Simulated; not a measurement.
# Na2Nb2O: from a guess to a relaxed structure, part 2 of 2

The task: take a trial cell of Na2Nb2O to zero force and stress.

DFT PBE, scalar-relativistic, plane waves, PAW.

### Step 4. Full relaxation

The end of the coarse run is made exact in the group found at a tolerance of 0.06 Å and reduced to its primitive cell.

input.yaml reads:

```yaml
crystal:
  lattice:
    - [5.8738155846, 0.0, 0.0]
    - [0.0, 5.8738155846, 0.0]
    - [0.0, 0.0, 3.7479252684]
  atoms:
    - { symbol: Na, position: [0.0, 0.5, 0.5] }
    - { symbol: Na, position: [0.5, 0.0, 0.5] }
    - { symbol: Nb, position: [0.5, 0.5, 0.5] }
    - { symbol: Nb, position: [0.0, 0.0, 0.0] }
    - { symbol: O, position: [0.5, 0.5, 0.0] }
basis:
  ecutwfc: 420
kpoints:
  mp_grid: { grid: [6, 6, 10] }
hamiltonian:
  xc: pbe
scf:
  occupations: { method: gaussian, width: 0.1 }
output:
  forces: true
  stress: true
  eigenvalues: true
relax:
  adjacent_minimum: "off"
  f_tol: 0.01
  max_steps: 80
  cell: { stress_tol: 0.05 }
```

Launch:

```sh
$ dft run input.yaml --threads 1 --pin off --max-ram 2560MiB --backend cpu --events-out ev --progress --plain --runs-dir out
```

What it wrote:

```text
Warning: RAYON_NUM_THREADS=1 ignored (pool sized by the plan → 1); use --threads N
Engine: dft, x86_64-unknown-linux-gnu
Pseudopotentials: kind: paw
Pseudopotential: Na, paw, valence charge 9, recommended cutoff 420 eV (normal), Na.paw
Pseudopotential: Nb, paw, valence charge 13, recommended cutoff 420 eV (normal), Nb.paw
Pseudopotential: O, paw, valence charge 6, recommended cutoff 420 eV (normal), O.paw
Functional definition: PBE
  parameter kappa = 0.804
  parameter beta = 0.06672455060314922
  exchange = pbe_x(kappa = kappa, mu = beta*pi^2/3)
  correlation = pbe_c(beta = beta)
Crystal: 5 atoms, lattice volume = 129.310 Å³
Basis set: ecut = 420 eV, 2529 PW (Γ), exchange–correlation on 80×80×54 points (8 copies of the dense FFT grid, shifted against one another)
Bands: 30, of which v1, the nominal top of the filled ones, is band 25 counted from 1 (24 counted from 0)
Symmetry: 16 space group operations
Space group: P4/mmm (ITA 123), of the structure as read, at distance tolerance 5.1e-5 Å
k-points: 60 of 360
Non-local potential: Na, projectors of the file, l = 0: 3, l = 1: 2, l = 2: 1
Non-local potential: Nb, projectors of the file, l = 0: 3, l = 1: 2, l = 2: 2, l = 3: 1
Non-local potential: O, projectors of the file, l = 0: 2, l = 1: 2, l = 2: 1
PAW form: soft (Blöchl's): semilocal exchange-correlation on the pseudo side does not see the compensation charge
PAW one-centre angular grid: Na, 110 points (default); XC on 64 Gauss nodes
PAW one-centre angular grid: Nb, 590 points (default); XC on 64 Gauss nodes
PAW one-centre angular grid: O, 110 points (default); XC on 64 Gauss nodes
Initial density: superposition of atomic densities (neutral atoms: chi_scale 0, normalization atom), corrected by the library's trained network
Initial wavefunctions: pseudopotential atomic-orbital guess
Functional: x = pbe(κ = 0.804, μ = 0.2195149727645171), c = pbe(β = 0.06672455060314922)
SCF iter   1: F=—  HF=-12637.943926 eV  |F-HF|=—  |Δ(HF+E_count)|=         —  Δρ=2.57e-2  dr2=3.91e0  ethr=1.77e-3  ⟨swp⟩=5.2  Hψ=6761  notcnv=0
preconditioner: auto → Kerker (q_TF=auto, 2.329 Å⁻¹)  [metal: Δε(μ)=0.002 eV  Ē_g=3.189 eV  σ=0.100 eV  W_gap=0.01  n_scr=30 (ndim 8)  ℏωp=13.1 eV  f_vac=0.000  D(μ)=14.61/eV (n_scr^D=196)]
SCF iter   2: F=—  HF=-12637.866445 eV  |F-HF|=—  |Δ(HF+E_count)|=   7.75e-2  Δρ=9.26e-3  dr2=2.31e-1  ethr=1.77e-3  ⟨swp⟩=1.0  Hψ=2280  notcnv=0
SCF iter   3: F=—  HF=-12637.847554 eV  |F-HF|=—  |Δ(HF+E_count)|=   1.89e-2  Δρ=6.81e-3  dr2=2.81e-1  ethr=4.63e-4  ⟨swp⟩=1.1  Hψ=1805  notcnv=0
SCF iter   4: F=—  HF=-12637.836169 eV  |F-HF|=—  |Δ(HF+E_count)|=   1.14e-2  Δρ=1.99e-3  dr2=8.91e-3  ethr=4.63e-4  ⟨swp⟩=1.1  Hψ=1804  notcnv=0
SCF iter   5: F=—  HF=-12637.835639 eV  |F-HF|=—  |Δ(HF+E_count)|=   5.30e-4  Δρ=7.54e-4  dr2=8.26e-4  ethr=1.78e-5  ⟨swp⟩=2.1  Hψ=2305  notcnv=0
SCF iter   6: F=—  HF=-12637.835622 eV  |F-HF|=—  |Δ(HF+E_count)|=   1.69e-5  Δρ=2.71e-4  dr2=1.24e-4  ethr=1.65e-6  ⟨swp⟩=2.2  Hψ=2948  notcnv=0
SCF iter   7: F=—  HF=-12637.835618 eV  |F-HF|=—  |Δ(HF+E_count)|=   4.40e-6  Δρ=1.36e-4  dr2=5.58e-5  ethr=2.47e-7  ⟨swp⟩=2.2  Hψ=2365  notcnv=0
SCF iter   8: F=—  HF=-12637.835990 eV  |F-HF|=—  |Δ(HF+E_count)|=   3.72e-4  Δρ=6.99e-5  dr2=9.07e-6  ethr=1.12e-7  ⟨swp⟩=2.0  Hψ=2000  notcnv=0
SCF iter   9: F=—  HF=-12637.835990 eV  |F-HF|=—  |Δ(HF+E_count)|=   3.85e-7  Δρ=2.17e-5  dr2=1.26e-6  ethr=1.81e-8  ⟨swp⟩=2.0  Hψ=1981  notcnv=0
SCF iter  10: F=-12637.835990 eV  HF=-12637.835990 eV  |F-HF|=1.40e-8  |Δ(HF+E_count)|=   7.55e-8  Δρ=7.46e-6  dr2=5.25e-8  ethr=2.00e-10  ⟨swp⟩=3.1  Hψ=6350  notcnv=0
SCF 1 converged in 10 iterations: F = -12637.835990 eV  dr2 = 5.25e-8
relax step   1: F+E_penalty+E_count = -12637.83598971 eV  Δ(F+E_penalty+E_count) = +0.000e0 eV  max|allowed force component| = 1.381e-28 eV/Å  Δτ_max = 0.0000 Å  P = +0.020 GPa  Ω = 129.310 Å³  (10 SCF iters, dr2 threshold 1.00e-7 eV, accepted)
Crystal: 5 atoms, lattice volume = 130.160 Å³
Basis set: ecut = 420 eV, 2537 PW (Γ), exchange–correlation on 80×80×54 points (8 copies of the dense FFT grid, shifted against one another)
Initial density: handed on by an earlier stage of this run
Initial wavefunctions: those handed on with the density
iter 1 solved again at ethr=2.38e-6 eV; its pass at ethr=3.10e-3 eV (dr2=1.19e-3 eV) is discarded
SCF iter   1: F=—  HF=-12637.838582 eV  |F-HF|=—  |Δ(HF+E_count)|=         —  Δρ=8.74e-4  dr2=1.11e-3  ethr=2.38e-6  ⟨swp⟩=2.0  Hψ=8591  notcnv=0
preconditioner: auto → Kerker (q_TF=auto, 2.326 Å⁻¹)  [metal: Δε(μ)=0.008 eV  Ē_g=3.339 eV  σ=0.100 eV  W_gap=0.04  n_scr=30 (ndim 8)  ℏωp=13.0 eV  f_vac=0.000  D(μ)=16.33/eV (n_scr^D=256)]
SCF iter   2: F=—  HF=-12637.838391 eV  |F-HF|=—  |Δ(HF+E_count)|=   1.91e-4  Δρ=2.71e-4  dr2=1.78e-4  ethr=2.22e-6  ⟨swp⟩=2.0  Hψ=2058  notcnv=0
SCF iter   3: F=—  HF=-12637.838768 eV  |F-HF|=—  |Δ(HF+E_count)|=   3.77e-4  Δρ=1.48e-4  dr2=7.15e-5  ethr=3.56e-7  ⟨swp⟩=1.7  Hψ=1867  notcnv=0
SCF iter   4: F=—  HF=-12637.838754 eV  |F-HF|=—  |Δ(HF+E_count)|=   1.34e-5  Δρ=6.23e-5  dr2=1.24e-5  ethr=1.43e-7  ⟨swp⟩=2.0  Hψ=2160  notcnv=0
SCF iter   5: F=—  HF=-12637.838754 eV  |F-HF|=—  |Δ(HF+E_count)|=   2.96e-7  Δρ=4.91e-5  dr2=4.22e-6  ethr=2.48e-8  ⟨swp⟩=1.2  Hψ=1817  notcnv=0
SCF iter   6: F=-12637.838753 eV  HF=-12637.838754 eV  |F-HF|=2.54e-7  |Δ(HF+E_count)|=   2.72e-7  Δρ=1.13e-5  dr2=3.51e-7  ethr=1.00e-9  ⟨swp⟩=3.1  Hψ=6317  notcnv=0
SCF 2 converged in 6 iterations: F = -12637.838753 eV  dr2 = 3.51e-7
relax step   2: F+E_penalty+E_count = -12637.83875335 eV  Δ(F+E_penalty+E_count) = -2.764e-3 eV  max|allowed force component| = 4.335e-29 eV/Å  Δτ_max = 0.0000 Å  P = +0.104 GPa  Ω = 130.160 Å³  energy of the carried Pulay correction = -4.755e-4 eV  (6 SCF iters, dr2 threshold 5.00e-7 eV, accepted)
Crystal: 5 atoms, lattice volume = 131.094 Å³
iter 1 solved again at ethr=1.30e-5 eV; its pass at ethr=3.10e-3 eV (dr2=6.50e-3 eV) is discarded
SCF iter   1: F=—  HF=-12637.838678 eV  |F-HF|=—  |Δ(HF+E_count)|=         —  Δρ=1.13e-3  dr2=6.60e-3  ethr=1.30e-5  ⟨swp⟩=2.1  Hψ=8357  notcnv=0
preconditioner: auto → Kerker (q_TF=auto, 2.323 Å⁻¹)  [metal: Δε(μ)=0.004 eV  Ē_g=3.331 eV  σ=0.100 eV  W_gap=0.02  n_scr=30 (ndim 8)  ℏωp=13.0 eV  f_vac=0.000  D(μ)=16.32/eV (n_scr^D=240)]
SCF iter   2: F=—  HF=-12637.838490 eV  |F-HF|=—  |Δ(HF+E_count)|=   1.88e-4  Δρ=3.47e-4  dr2=4.34e-4  ethr=1.30e-5  ⟨swp⟩=1.0  Hψ=1800  notcnv=0
SCF iter   3: F=—  HF=-12637.838443 eV  |F-HF|=—  |Δ(HF+E_count)|=   4.73e-5  Δρ=2.86e-4  dr2=5.03e-4  ethr=8.69e-7  ⟨swp⟩=1.3  Hψ=1832  notcnv=0
SCF iter   4: F=—  HF=-12637.838407 eV  |F-HF|=—  |Δ(HF+E_count)|=   3.61e-5  Δρ=1.21e-4  dr2=1.81e-5  ethr=8.69e-7  ⟨swp⟩=1.9  Hψ=1927  notcnv=0
SCF iter   5: F=—  HF=-12637.838823 eV  |F-HF|=—  |Δ(HF+E_count)|=   4.16e-4  Δρ=4.99e-5  dr2=3.98e-6  ethr=3.63e-8  ⟨swp⟩=2.0  Hψ=3014  notcnv=0
SCF iter   6: F=—  HF=-12637.838823 eV  |F-HF|=—  |Δ(HF+E_count)|=   1.36e-7  Δρ=2.46e-5  dr2=1.18e-6  ethr=7.95e-9  ⟨swp⟩=2.0  Hψ=1965  notcnv=0
SCF iter   7: F=-12637.838823 eV  HF=-12637.838823 eV  |F-HF|=5.58e-9  |Δ(HF+E_count)|=   1.93e-8  Δρ=7.72e-6  dr2=6.13e-8  ethr=1.94e-10  ⟨swp⟩=3.4  Hψ=6580  notcnv=0
SCF 3 converged in 7 iterations: F = -12637.838823 eV  dr2 = 6.13e-8
relax step   3: F+E_penalty+E_count = -12637.83882265 eV  Δ(F+E_penalty+E_count) = -6.930e-5 eV  max|allowed force component| = 2.382e-29 eV/Å  Δτ_max = 0.0000 Å  P = -0.011 GPa  Ω = 131.094 Å³  energy of the carried Pulay correction = -1.013e-3 eV  (7 SCF iters, dr2 threshold 9.72e-8 eV, accepted)
Basis set: ecut = 420 eV, 2537 PW (Γ), exchange–correlation on 80×80×50 points (8 copies of the dense FFT grid, shifted against one another)
Initial wavefunctions: pseudopotential atomic-orbital guess (no wavefunctions were taken with the density)
iter 1 solved again at ethr=7.33e-8 eV; its pass at ethr=3.10e-3 eV (dr2=3.67e-5 eV) is discarded
SCF iter   1: F=—  HF=-12637.840074 eV  |F-HF|=—  |Δ(HF+E_count)|=         —  Δρ=1.46e-4  dr2=1.49e-6  ethr=7.33e-8  ⟨swp⟩=3.3  Hψ=11230  notcnv=0
preconditioner: auto → Kerker (q_TF=auto, 2.323 Å⁻¹)  [metal: Δε(μ)=0.008 eV  Ē_g=3.326 eV  σ=0.100 eV  W_gap=0.04  n_scr=30 (ndim 8)  ℏωp=13.0 eV  f_vac=0.000  D(μ)=16.24/eV (n_scr^D=232)]
SCF iter   2: F=—  HF=-12637.839905 eV  |F-HF|=—  |Δ(HF+E_count)|=   1.68e-4  Δρ=7.28e-5  dr2=3.52e-7  ethr=2.98e-9  ⟨swp⟩=3.0  Hψ=3401  notcnv=0
SCF iter   3: F=—  HF=-12637.839960 eV  |F-HF|=—  |Δ(HF+E_count)|=   5.40e-5  Δρ=3.04e-5  dr2=9.81e-8  ethr=7.04e-10  ⟨swp⟩=2.0  Hψ=2108  notcnv=0
SCF iter   4: F=—  HF=-12637.839971 eV  |F-HF|=—  |Δ(HF+E_count)|=   1.10e-5  Δρ=1.92e-6  dr2=3.91e-9  ethr=1.96e-10  ⟨swp⟩=2.0  Hψ=2320  notcnv=0
SCF iter   5: F=—  HF=-12637.839971 eV  |F-HF|=—  |Δ(HF+E_count)|=   3.39e-9  Δρ=1.92e-6  dr2=1.45e-8  ethr=7.82e-12  ⟨swp⟩=2.1  Hψ=2267  notcnv=0
SCF iter   6: F=—  HF=-12637.839971 eV  |F-HF|=—  |Δ(HF+E_count)|=  7.28e-12  Δρ=5.00e-7  dr2=6.32e-10  ethr=7.82e-12  ⟨swp⟩=1.1  Hψ=1803  notcnv=0
SCF iter   7: F=-12637.839971 eV  HF=-12637.839971 eV  |F-HF|=9.09e-12  |Δ(HF+E_count)|=  4.18e-11  Δρ=1.53e-7  dr2=4.07e-11  ethr=1.00e-12  ⟨swp⟩=3.0  Hψ=6731  notcnv=0
SCF 4 converged in 7 iterations: F = -12637.839971 eV  dr2 = 4.07e-11
relax step   4: F+E_penalty+E_count = -12637.83997054 eV  Δ(F+E_penalty+E_count) = -1.148e-3 eV  max|allowed force component| = 4.812e-29 eV/Å  Δτ_max = 0.0000 Å  P = +0.004 GPa  Ω = 131.094 Å³  stress off target by 2.01e-2 GPa  SCF on the basis re-selected at this cell (its energy is not comparable with the rows above)  (7 SCF iters)
basis re-selected at this cell: Δ(F+E_penalty+E_count) = -1.148e-3 eV, ΔP = +0.014 GPa vs the last step (what re-selecting the basis moved, of the pressure what is left beyond the Pulay correction that the steps carried, after the strain that the cell walked since its last selection, with what the two solves' SCF thresholds leave and, on support functions, any second-order correction that the steps lacked; it is no measure of the basis error at this ecutwfc). The dense FFT grid was sized anew with the basis: this SCF ran on 40×40×25 points, the steps before it on 40×40×27, so part of this shift can come from that change (see relax.cell in the input reference). This SCF's stress stands 2.01e-2 GPa from its target on what of the cell is left free (relax.cell.stress_tol is 5.00e-2 GPa) and its largest allowed force component is 4.81e-29 eV/Å (relax.f_tol is 1.00e-2 eV/Å): within both
SCF converged after 7 iterations
Free energy (F): -12637.839971 eV
Harris-Foulkes:  -12637.839971 eV  (|F-HF|=9.09e-12)
Internal energy: -12637.758796 eV  (E = F + TS)
E sigma→0 (E₀):  -12637.799383 eV
Entropy (-TS):   -0.081175 eV (-16.235 meV/atom)
Fermi energy:    5.809475 eV
--- Per-component energies (eV) ---
  E_band       = -887.788958
  E_kinetic    = 1194.491897
  E_local      = -5593.947296  (includes V_loc(G=0)·N_el)
  E_nonlocal   = 523.391262
  E_hartree    = 1963.010375
  E_xc         = -492.816646
  E_vxc        = -606.683634  (∫ρ·V_xc dr)
  E_paw        = -6832.042967  (= ΣΔE_a)
  E_vpaw       = -331.064370  (= ΣTr[D̂ρ^β])
  E_aug_tail   = 0.002461  (compensation charges beyond the density's cutoff)
  E_ewald      = -3399.847882
  E_smearing   = -0.081175  (= −TS)
  E_closure    = -0.000000  (closes the sum)
  Σ components = -12637.839971   (vs F -12637.839971, Δ=0.00e0)
--- Forces (eV/Å), atoms counted from 1 ---
  atom   1  Na     0.00000000     0.00000000     0.00000000
  atom   2  Na    -0.00000000     0.00000000     0.00000000
  atom   3  Nb     0.00000000     0.00000000     0.00000000
  atom   4  Nb     0.00000000    -0.00000000     0.00000000
  atom   5  O      0.00000000     0.00000000     0.00000000
  max |Σ_I F_I| component: 7.89e-29 eV/Å
--- Stress (GPa, compression-positive) ---
        0.015946       0.000000       0.000000
        0.000000       0.015946       0.000000
        0.000000       0.000000      -0.020122
  P = ⅓ Tr σ = 0.0039 GPa (0.039 kbar)
--- Band table (eV; the first three rows and the last of 60) ---
  k-point 0: bands = ["-49.9614", "-49.7931", "-46.0089", "-46.0088", "-26.7098", "-25.8651", "-25.8651", "-25.8471", "-25.8471", "-25.6576", "-17.9771", "-17.9771", "-17.9395", "-17.9387", "-17.8958", "-17.8958", "-14.4450", "1.0496", "1.0496", "2.1432", "2.1771", "4.5241", "4.9984", "5.0298", "5.9323", "5.9323", "6.0734", "6.5715", "6.6811", "6.6811"]
  k-point 1: bands = ["-49.9608", "-49.7929", "-46.0089", "-46.0088", "-26.7453", "-25.8645", "-25.8645", "-25.8458", "-25.8458", "-25.6630", "-17.9769", "-17.9769", "-17.9414", "-17.9406", "-17.8957", "-17.8957", "-14.2788", "0.8771", "0.8771", "1.5769", "2.3162", "4.5860", "5.0793", "5.1378", "6.0686", "6.1035", "6.1035", "6.5131", "6.5131", "6.5539"]
  k-point 2: bands = ["-49.9591", "-49.7921", "-46.0087", "-46.0086", "-26.8362", "-25.8630", "-25.8630", "-25.8423", "-25.8423", "-25.6772", "-17.9765", "-17.9765", "-17.9464", "-17.9455", "-17.8953", "-17.8953", "-13.8221", "0.3223", "0.4902", "0.4902", "2.6514", "4.7624", "5.2212", "5.5036", "5.8721", "5.8721", "6.0452", "6.4960", "6.8849", "7.0996"]
  k-point 59: bands = ["-49.9545", "-49.7902", "-46.0084", "-46.0084", "-27.0613", "-25.8594", "-25.8594", "-25.8308", "-25.8308", "-25.7144", "-17.9847", "-17.9786", "-17.9587", "-17.9587", "-17.8975", "-17.8908", "-12.3952", "-2.5668", "-0.2961", "-0.2961", "4.9975", "4.9975", "5.4122", "5.7363", "5.8749", "5.8867", "5.8878", "6.0121", "7.8183", "7.9789"]
--- Relaxed structure (3 steps of the walk, 3 accepted, 1 SCFs on fresh bases) ---
  F+E_penalty+E_count = -12637.83997054 eV   max|allowed force component| = 4.812e-29 eV/Å   (the final SCF, on the basis selected at the relaxed cell)
  cell:  # Å, volume = 131.0941 Å³
    - [5.922922168950919, 6.711272431180991e-34, 0.0]
    - [6.711272431180991e-34, 5.922922168950919, 0.0]
    - [0.0, 0.0, 3.7368975803136166]
  atoms:
    - { symbol: Na, position: [2.090260277775598e-35, 0.5, 0.49999999999999994] }
    - { symbol: Na, position: [0.5, 3.6477091121966315e-35, 0.49999999999999994] }
    - { symbol: Nb, position: [0.5, 0.5, 0.49999999999999994] }
    - { symbol: Nb, position: [1.0287359406307353e-34, -2.909970190628773e-35, 0.0] }
    - { symbol: O, position: [0.5, 0.5, 0.0] }
```

It took 1.8 min on 1 thread of Intel Xeon at 2.50GHz (Skylake/Cascade Lake), shared host; peak memory 0.52 GiB.

The steps of the relaxation:

```csv
step,E - E(step 1) (eV/cell),largest force component (eV/Å),pressure (GPa),volume (Å³)
1,0.0000,0.0000,0.02,129.31
2,-0.0028,0.0000,0.10,130.16
3,-0.0028,0.0000,-0.01,131.09
4,-0.0040,0.0000,0.00,131.09
```

Step 1 is the start. Step 4 repeats the geometry before it on a plane-wave basis chosen anew for that cell, so its energy need not be comparable with the rows above.

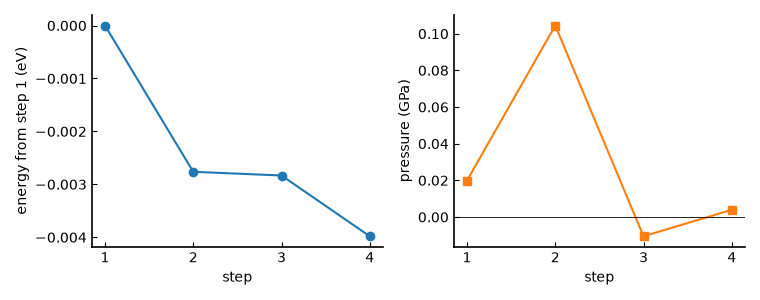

Energy and pressure along the relaxation.

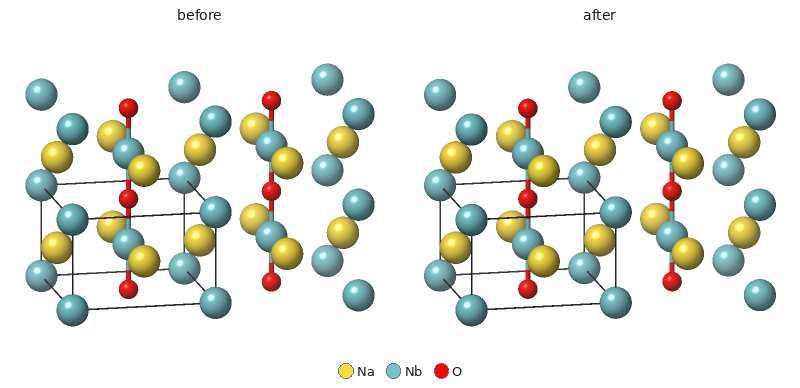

The structure before (left) and after (right) the relaxation, drawn at the same scale. The change is too small to see at this scale.

|  | before | after | change |
| --- | --- | --- | --- |
| a (Å) | 5.874 | 5.923 | +0.8 % |
| b (Å) | 5.874 | 5.923 | +0.8 % |
| c (Å) | 3.748 | 3.737 | -0.3 % |
| volume (Å³/atom) | 25.86 | 26.22 | +1.4 % |
| shortest distance (Å) | 1.874 | 1.868 | -0.3 % |
| space group (0.01 Å) | P4/mmm | P4/mmm | same |

Forces and stress were held to the start's 16 operations: a distortion of lower symmetry was not tested.

### Step 5. Summary of results

What follows sums up all 2 parts. Changes of volume or cell count from the first structure of part 1.

| quantity | value |
| --- | --- |
| symmetry at the end (tolerance 0.05 Å) | space group P4/mmm (No. 123) |
| conventional cell | a = 5.923 Å, b = 5.923 Å, c = 3.737 Å, α = 90.00°, β = 90.00°, γ = 90.00° |
| volume | 26.22 Å³/atom |
| energy over the elements (uncorrected; H, N, O, F and Cl as molecules) | +0.91 eV/atom |
| gap on the mesh | none (metal) |

In words: The space group P4/mmm (No. 123) is kept, and the volume per atom grows by 36.6 % from the first guess. The formation energy is positive, so the separate elements lie lower. No finished test with a distortion of lower symmetry is shown, so the end may be a saddle point. Spin polarisation is off in the runs that give these values; a magnetic solution could lie lower. Other magnetic orders were not searched.
